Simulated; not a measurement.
BN2H6OF: several calculations on one system

### Relaxation

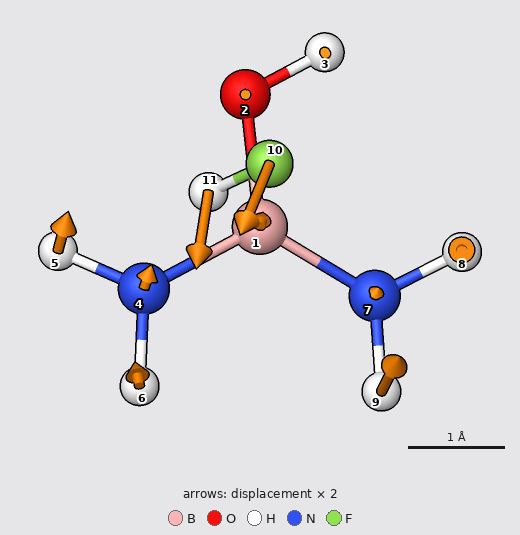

A relaxation of BN₂H₆OF. The starting structure is drawn; orange arrows show the displacements, 2 times their true length. The two geometries are superimposed by the best rigid fit.

Style: ball-and-stick. Shown at a tilt.

The run was meant to prepare an end point of a later path (reaction) calculation, from a guessed geometry; whether the relaxed structure still is that end point isn't judged here.

The calculation used RKS PBE/def2-SVP.

Input
```yaml
crystal:
  periodic: [false, false, false]
  atoms:
    - { symbol: B, position_ang: [-0.126962, -0.199308, 0.023143] }
    - { symbol: O, position_ang: [-0.049477, -0.625334, 1.347066] }
    - { symbol: H, position_ang: [-0.92137, -0.831474, 1.719592] }
    - { symbol: "N", position_ang: [1.165767, 0.221004, -0.499011] }
    - { symbol: H, position_ang: [1.989864, -0.29129, -0.169256] }
    - { symbol: H, position_ang: [1.265428, 0.523265, -1.471296] }
    - { symbol: "N", position_ang: [-1.32074, -0.133995, -0.746258] }
    - { symbol: H, position_ang: [-2.233359, -0.057681, -0.2996] }
    - { symbol: H, position_ang: [-1.321663, 0.266438, -1.683039] }
    - { symbol: F, position_ang: [0.10942, 2.050217, 1.159037] }
    - { symbol: H, position_ang: [0.656692, 1.400358, 0.747723] }
basis:
  gaussian: { orbitals: def2-SVP }
hamiltonian:
  xc: pbe
relax:
  f_tol: 0.03
  max_steps: 50
output:
  orbitals: {}
```

Command:
```bash
dft run input.yaml --threads 2 --pin off --max-ram 3072MiB --backend cpu --events-out ev --progress --plain --runs-dir out
```

### Describe the change and its energy.

The energy falls by 24.9 kJ/mol in 8 accepted moves (9 points after the start). The largest force component goes from 0.84 to 0.02 eV/Å. The line search rejected the trial step at point 5 of the run, counted from 0. F10 moves most after the best rigid fit: 0.54 Å. By element the largest moves are F 0.54 Å, H 0.48 Å, O 0.40 Å, N 0.15 Å, B 0.12 Å. Near-neighbour distances that change, for instance: F10–H11 0.944 → 0.971 Å, B1–O2 1.393 → 1.380 Å, B1–N4 1.456 → 1.464 Å. Among the angles between lasting bonds that change: O2–B1–N4 112.3° → 115.0°, B1–N4–H6 120.8° → 118.4°, N4–B1–N7 122.6° → 120.4°. The run took 10 s on 2 threads of Intel(R) Xeon(R) 6975P-C (Granite Rapids), on a shared host, peak memory 0.17 GiB.

### Relaxation

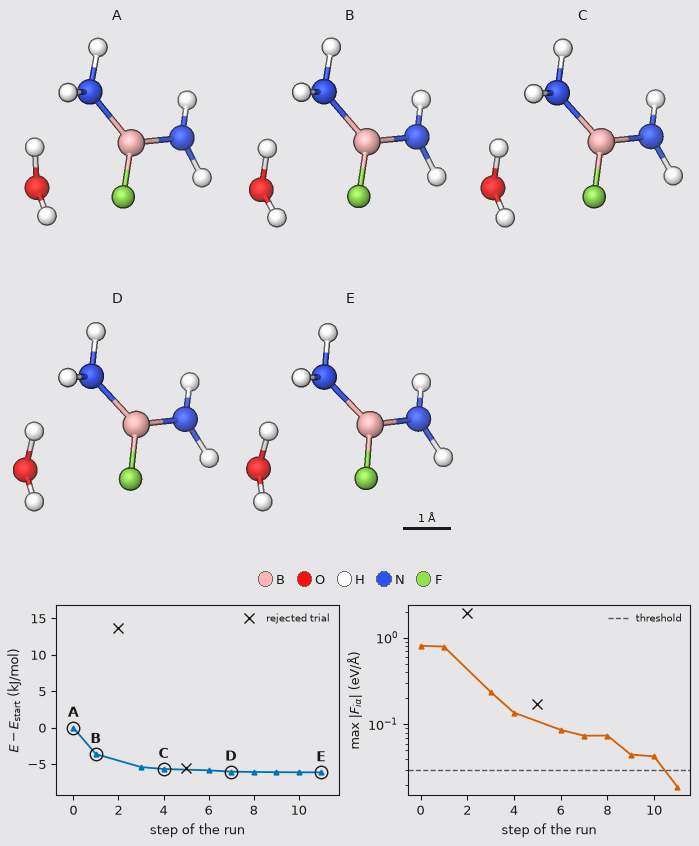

Frames of a relaxation of BN2H6OF, marked on the history of the run. The picture is a ball-and-stick view, seen at a tilt.

The run was meant to prepare an end point of a later path (reaction) calculation, from a guessed geometry; whether the relaxed structure still is that end point isn't judged here.

Theory: RKS PBE/def2-SVP.

The input:
```yaml
crystal:
  periodic: [false, false, false]
  atoms:
    - { symbol: B, position_ang: [0.052871, 0.587591, -0.466198] }
    - { symbol: O, position_ang: [-0.093481, 0.071929, 2.097511] }
    - { symbol: H, position_ang: [-0.786895, -0.217292, 1.464075] }
    - { symbol: "N", position_ang: [1.264228, 0.000183, -0.908103] }
    - { symbol: H, position_ang: [1.329497, -0.984812, -1.157948] }
    - { symbol: H, position_ang: [2.154094, 0.391088, -0.599868] }
    - { symbol: "N", position_ang: [-1.238706, -0.045827, -0.562684] }
    - { symbol: H, position_ang: [-1.359244, -0.929512, -1.057282] }
    - { symbol: H, position_ang: [-2.07018, 0.544323, -0.614233] }
    - { symbol: F, position_ang: [0.069588, 1.85526, -0.011495] }
    - { symbol: H, position_ang: [-0.108173, 1.049269, 1.944326] }
basis:
  gaussian: { orbitals: def2-SVP }
hamiltonian:
  xc: pbe
relax:
  f_tol: 0.03
  max_steps: 50
```

Run as
```bash
dft run input.yaml --threads 2 --pin off --max-ram 3072MiB --backend cpu --events-out ev --progress --plain --runs-dir out
```

### What happens along the run?

The energy falls by 6.11 kJ/mol in 9 accepted moves (11 points after the start). Largest force component: 0.8 eV/Å at the start, 0.019 eV/Å at the end. The line search rejected the trial steps at points 2, 5 of the run, counted from 0. The largest move after the best rigid fit is that of H11, 0.39 Å. By element the largest moves are H 0.39 Å, O 0.25 Å, F 0.24 Å, B 0.14 Å, N 0.09 Å. Some distances before and after: B1–F10 1.347 → 1.361 Å, O2–H11 0.989 → 0.975 Å. Cost: 12 s on 2 threads of Intel(R) Xeon(R) 6975P-C (Granite Rapids) (shared host), peak memory 0.16 GiB. From step 0 to 1: O2 moves most (0.19 Å), energy −3.60 kJ/mol. From step 1 to 4: H11 moves most (0.10 Å), energy −2.05 kJ/mol. From step 4 to 7: H11 moves most (0.11 Å), energy −0.37 kJ/mol. From step 7 to 11: H11 moves most (0.10 Å), energy −0.09 kJ/mol.

| step | E − E(0), kJ/mol | largest force component, eV/Å | note |
| --- | --- | --- | --- |
| 0 | 0.00 | 0.8046 |  |
| 1 | -3.60 | 0.7890 |  |
| 2 | 13.71 | 1.9023 | rejected |
| 3 | -5.38 | 0.2369 |  |
| 4 | -5.65 | 0.1363 |  |
| 5 | -5.53 | 0.1697 | rejected |
| 6 | -5.83 | 0.0863 |  |
| 7 | -6.01 | 0.0738 |  |
| 8 | -6.05 | 0.0742 |  |
| 9 | -6.08 | 0.0448 |  |
| 10 | -6.10 | 0.0427 |  |
| 11 | -6.11 | 0.0190 |  |

### Path

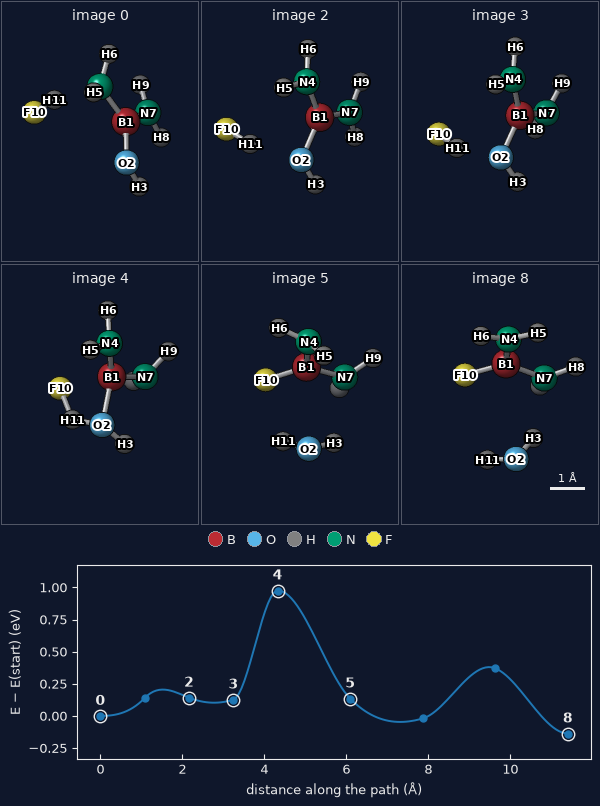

A search for the minimum-energy path of BN$_{2}$H$_{6}$OF by the nudged elastic band. Images are numbered from 0 (start) to 8 (end). A ball-and-stick model, seen from a free direction.

Level of theory: RKS PBE/def2-SVP. Settings: 7 movable images; climbing image; force threshold 0.05 eV/Å; iteration limit 60; starting path through a guess of the saddle point.

**What happens along the path, and what is the barrier?**

The path has more than one stage, and so few images may leave a stage unresolved. Breaking: B1–O2 (1.38 → 1.58 at the top → 2.95 Å), F10–H11 (0.97 → 1.22 at the top → 2.72 Å). Forming: B1–F10 (2.89 → 1.79 at the top → 1.36 Å), O2–H11 (2.99 → 1.17 at the top → 0.98 Å). Forward barrier 0.98 eV, backward barrier 1.11 eV, with image 4 at the top; the reaction energy is −0.14 eV. The profile has 3 maxima (images 2, 4, 7) with a dip at image 6 (−0.02 eV), so the process runs in steps. The band converged in 30 iterations. The largest component of the band force went from 33 to 0.043 eV/Å. The climbing image converged on the top of the path. Its vibrational analysis gives one imaginary mode (680i cm⁻¹), as a transition state must have.

Cost: 2.8 min on 2 threads of Intel(R) Xeon(R) 6975P-C (Granite Rapids), with other jobs on the host, peak memory 0.16 GiB.
